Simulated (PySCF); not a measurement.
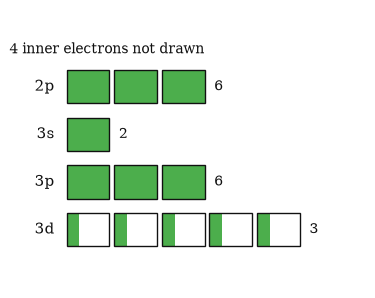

**Figure 1.** The outer shells of the nominal configuration: a box for each of the 2l + 1 orbitals, shaded by the share of the shell that is filled, with the electron count at the right.

# Run report: Pu⁷³⁺, atomic calculation

Pu⁷³⁺, configuration 1s2 2s2 2p6 3s2 3p6 3d3, multiplicity 4. Computed at this level: unrestricted PBE0, even-tempered 16s10p7d4f3g, non-relativistic, point nucleus (PySCF).

### Input file
```python
from pyscf import gto, scf, dft, mp, cc
mol = gto.M(atom="Pu 0 0 0", charge=73, spin=3, symmetry="D2h",
            basis=gto.etbs([(0, 16, 24, 2.5), (1, 10, 31, 2.5), (2, 7, 31, 2.5), (3, 4, 110, 2.7), (4, 3, 170, 2.7)]))
mf = dft.UKS(mol, xc="PBE0")
mf.irrep_nelec = {'Ag': (3, 3), 'B1g': (1, 0), 'B2g': (1, 0), 'B3g': (1, 0), 'B1u': (2, 2), 'B2u': (2, 2), 'B3u': (2, 2)}
mf.kernel()
```

The script is an equivalent of what the driver set up; the driver started from orbitals of its own, so the log can be shorter than this script's would be, and it computed the properties (radii, ⟨L²⟩, response) afterwards. It held the occupations shell by shell, which the script's counts by irreducible representation don't always enforce.

### Output (extracts)
```
damping factor = 0
level_shift factor = 0
DIIS = <class 'pyscf.scf.diis.CDIIS'>
diis_start_cycle = 1
diis_space = 10
diis_damp = 0
SCF conv_tol = 1e-09
SCF conv_tol_grad = None
number electrons alpha = 12  beta = 9
XC functionals = PBE0
    C. Adamo and V. Barone.,  J. Chem. Phys. 110, 6158 (1999)
    M. Ernzerhof and G. E. Scuseria.,  J. Chem. Phys. 110, 5029 (1999)
cycle= 1 E= -20988.5845495068  delta_E= -0.00743  |g|= 0.0175  |ddm|= 0.0225
cycle= 2 E= -20988.5845501884  delta_E= -6.82e-07  |g|= 0.000377  |ddm|= 0.000329
cycle= 3 E= -20988.5845501889  delta_E= -4.91e-10  |g|= 2.78e-05  |ddm|= 5.93e-06
converged SCF energy = -20988.5845501889  <S^2> = 3.7500319  2S+1 = 4.0000159
```

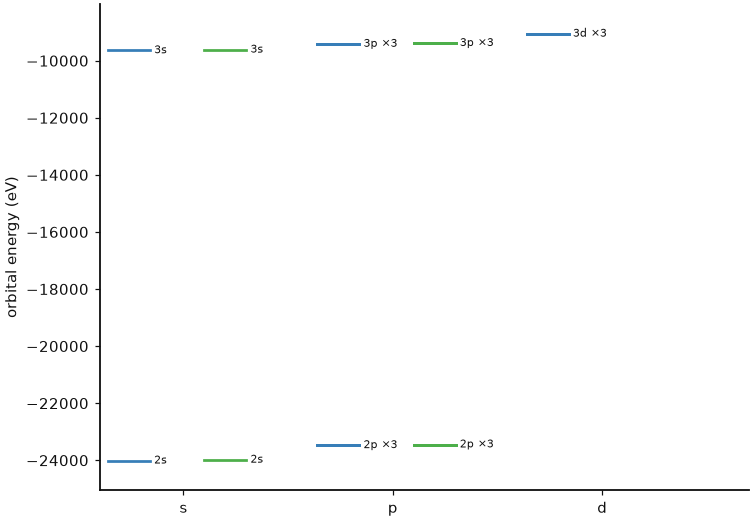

**Figure 2.** Orbital energies of the mean field, from the top down to −24.01 keV, by angular momentum, α spin at the left of each column and β at the right; ×n counts the orbitals under one label. The highest filled orbital is 3d α at −9051 eV, the lowest empty one d α at −8996 eV.

### Results in brief

| quantity | value |
| --- | --- |
| outcome | converged |
| total energy | −20988.5846 hartree |
| kinetic energy | 20991.8997 hartree |
| ⟨S²⟩ | 3.750 |
| ⟨L²⟩ | 12.00 |
| SCF iterations | 3 |
| hardware | 1 CPU thread, shared host |
| CPU time | 2.1 s (integrals apart) |

### Remarks

Relativity is left out, which matters for an atom this heavy.
